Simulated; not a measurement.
# Electron bands of 2H-WTe₂ monolayer

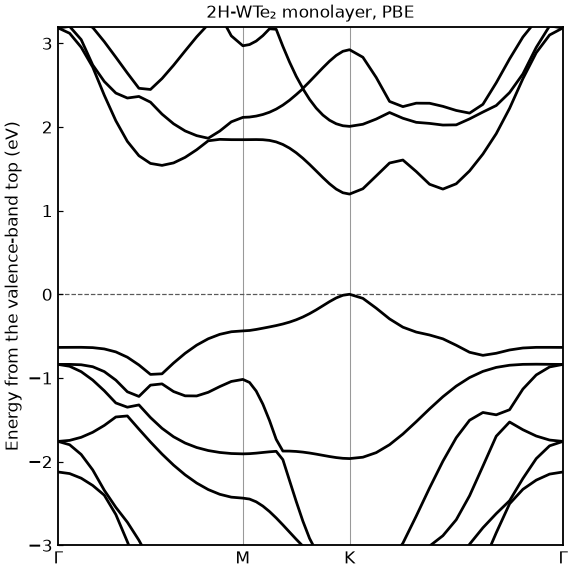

2H-WTe₂ monolayer; a = 3.510 Å in the plane. The bands below were computed with PBE (a plane-wave cutoff of 420 eV and 18 × 18 × 1 k-points). Zero is the top of the valence band.

Both band edges lie at K on this path. The smallest gap on the path, 1.20 eV, is a vertical one to within 0.01 eV. PBE as a rule gives too small a gap, so the measured one is probably larger. Spin–orbit coupling is left out.

Measured cost: 12 s on 2 threads of AMD EPYC 9R14 (Zen 4), shared host (SCF, bands and DOS, PBE-D3(BJ), Te2W, 3 atoms, k-mesh 18×18×1, cutoff 420 eV).
